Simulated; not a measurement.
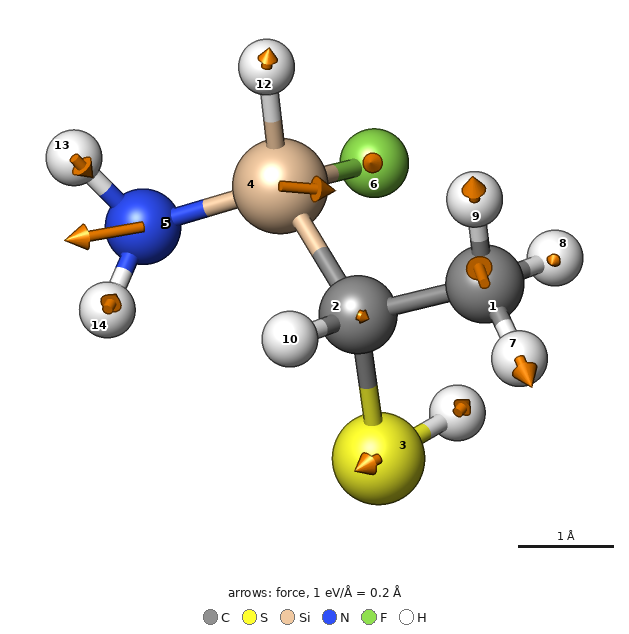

Starting geometry of C$_{2}$H$_{8}$FNSSi with the computed forces as orange arrows. The picture is a ball-and-stick view, seen at a tilt.

The run was meant to prepare an end point of a later path (inversion) calculation, from a guessed geometry; whether the relaxed structure still is that end point isn't judged here.

These are results of RKS PBE0-D4/def2-SVP, not measurements. Set-up: no spin polarisation; force threshold 0.015 eV/Å; at most 40 steps.

### What follows when this structure is relaxed?

It isn't relaxed: the largest force vector, on the N atom, is 4.46 eV/Å. The final displacements follow the starting forces only in part (cosine between the two patterns 0.33). The atom that moves furthest after the best rigid fit is an H atom (0.51 Å). By element the largest moves are H 0.51 Å, N 0.33 Å, S 0.23 Å, F 0.20 Å, Si 0.10 Å, C 0.10 Å. Some distances before and after: C–H 1.046 → 1.101 Å, H–Si 1.434 → 1.488 Å, H–N 1.065 → 1.012 Å, N–Si 1.659 → 1.703 Å. Bond angles that change, for instance: Si–N–H 108.0° → 122.6°, N–Si–F 102.6° → 114.4°, H–N–H 102.0° → 112.6°. The energy falls by 17.4 kcal/mol in 9 accepted moves (11 points after the start). Largest force component: 3.8 eV/Å at the start, 0.011 eV/Å at the end. The line search rejected the trial steps at points 7, 10 of the run, counted from 0. Cost: 71 s on 2 threads of Arm Neoverse V1, on a shared host, peak memory 0.35 GiB.
